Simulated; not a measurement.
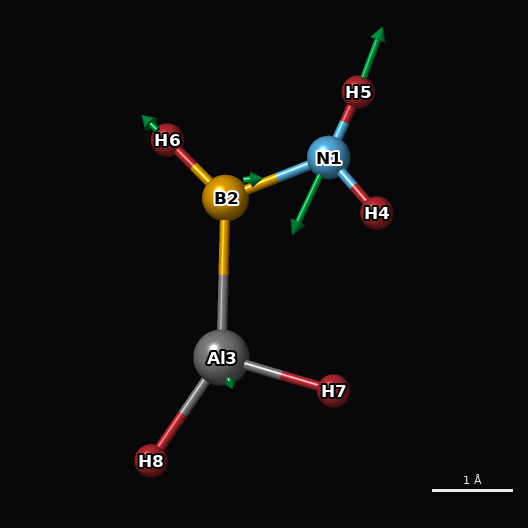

Arrows show the forces on the atoms, 0.1 Å of arrow for 1 eV/Å; forces under a tenth of the largest aren't drawn. Level of theory: r2SCAN-D4/def2-TZVPP.

On which atom is the force largest, and how large is it?

On N1: 8.34 eV/Å.

Which bond do the forces act along most?

N1–H5, now 0.901 Å: the forces push its atoms apart, so a first step downhill lengthens it.

List the force components in the frame of the picture (x right, y up, z towards the viewer), in eV/Å.

```csv
atom,Fx,Fy,Fz
N1,−3.56,−7.52,0.58
B2,2.38,0.25,0.63
Al3,0.43,−1.23,0.61
H4,0.55,0.15,0.03
H5,2.43,6.46,−0.56
H6,−1.97,1.91,−1.08
H7,0.29,0.06,0.03
H8,−0.55,−0.08,−0.24
```

Cost: the r2SCAN-D4/def2-TZVPP run behind this (8 atoms in its input) needed 2 s on 4 threads (processor not recorded). The program was a development build.
